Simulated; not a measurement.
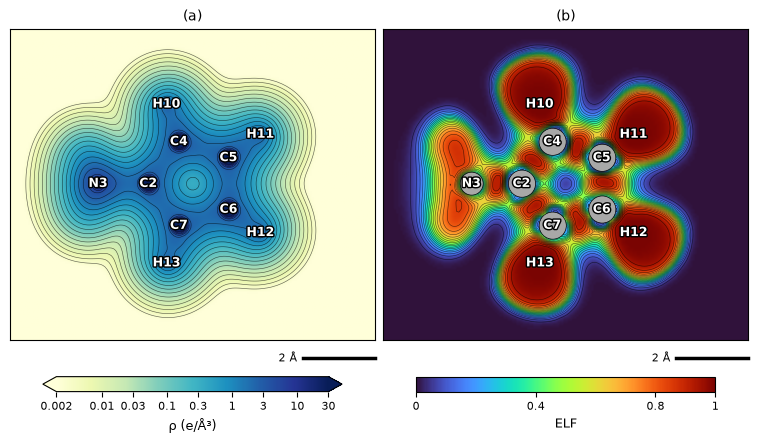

Figure 1: C10H12N2Ru (Ru(C5H4NH2)2). (a) electron density; (b) electron localisation function on the plane of atoms C5, C4 and H10. Grey discs cover the atomic cores in the ELF map.

Geometry: PBE-D4/def2-SVP; core potentials replace the inner electrons of Ru; not at a stationary point (largest force 0.7 eV/Å).

Method: RKS PBE0-D4/def2-TZVP.

The calculation's input:

```
crystal:
  periodic: [false, false, false]
  atoms:
    - {symbol: Ru, position_ang: [-0.000780, 0.000112, 0.000041]}
    - {symbol: C, position_ang: [0.224747, 1.215997, 1.862406]}
    - {symbol: N, position_ang: [0.481943, 2.588890, 1.941690]}
    - {symbol: C, position_ang: [-1.077161, 0.593065, 1.801997]}
    - {symbol: C, position_ang: [-0.891959, -0.842499, 1.791227]}
    - {symbol: C, position_ang: [0.519918, -1.107323, 1.792980]}
    - {symbol: C, position_ang: [1.212638, 0.163636, 1.804876]}
    - {symbol: H, position_ang: [1.379864, 2.814767, 2.373795]}
    - {symbol: H, position_ang: [-0.272863, 3.124352, 2.374804]}
    - {symbol: H, position_ang: [-2.038158, 1.122352, 1.831170]}
    - {symbol: H, position_ang: [-1.691623, -1.593416, 1.793055]}
    - {symbol: H, position_ang: [0.993108, -2.096983, 1.796416]}
    - {symbol: H, position_ang: [2.300037, 0.308790, 1.836750]}
    - {symbol: C, position_ang: [-0.223134, -1.216302, -1.862449]}
    - {symbol: N, position_ang: [-0.477222, -2.589774, -1.941978]}
    - {symbol: C, position_ang: [-1.213588, -0.166363, -1.805159]}
    - {symbol: C, position_ang: [-0.523957, 1.106241, -1.793024]}
    - {symbol: C, position_ang: [0.888576, 0.844946, -1.790846]}
    - {symbol: C, position_ang: [1.077248, -0.590197, -1.801629]}
    - {symbol: H, position_ang: [0.280042, -3.123818, -2.372507]}
    - {symbol: H, position_ang: [-1.373327, -2.817719, -2.376825]}
    - {symbol: H, position_ang: [-2.300620, -0.314150, -1.837279]}
    - {symbol: H, position_ang: [-0.999602, 2.094721, -1.796462]}
    - {symbol: H, position_ang: [1.686366, 1.597857, -1.792368]}
    - {symbol: H, position_ang: [2.039530, -1.117159, -1.830703]}
basis:
  gaussian: {orbitals: def2-TZVP, initial_orbitals: start.molden}
hamiltonian: {xc: pbe0, dispersion: d4}
scf: {omitted_lower_state_checks: [starts]}
output: {forces: true, orbitals: {seedname: orbitals}}
```

Run with:

```sh
dft run in.yaml --threads 4 --pin off --events-out ev --progress --plain --max-ram 6963MiB
```

Describe what can be read from this map.

- The section cuts through C, N and H sites.
- C–N (1.40 Å): ρ is about 2.1 e/Å³ halfway; the ELF peaks at about 0.90 between the atoms (localised, covalent bonding).
- C–C (1.44 Å): the density is about 1.9 e/Å³ at the midpoint; the ELF peaks at about 0.95 between the atoms (a covalent bond).
- C–H (1.10 Å): ρ at the midpoint is about 2 e/Å³; the ELF climbs to about 1 towards the hydrogen, as it does in any bond to H; an ordinary covalent bond to hydrogen.

Timing: the PBE0-D4/def2-TZVP single point behind this (25 atoms in its input) needed 47 s of wall time on 4 threads of Arm Neoverse V2. The host was shared, so the time is rough. The program was a development build.
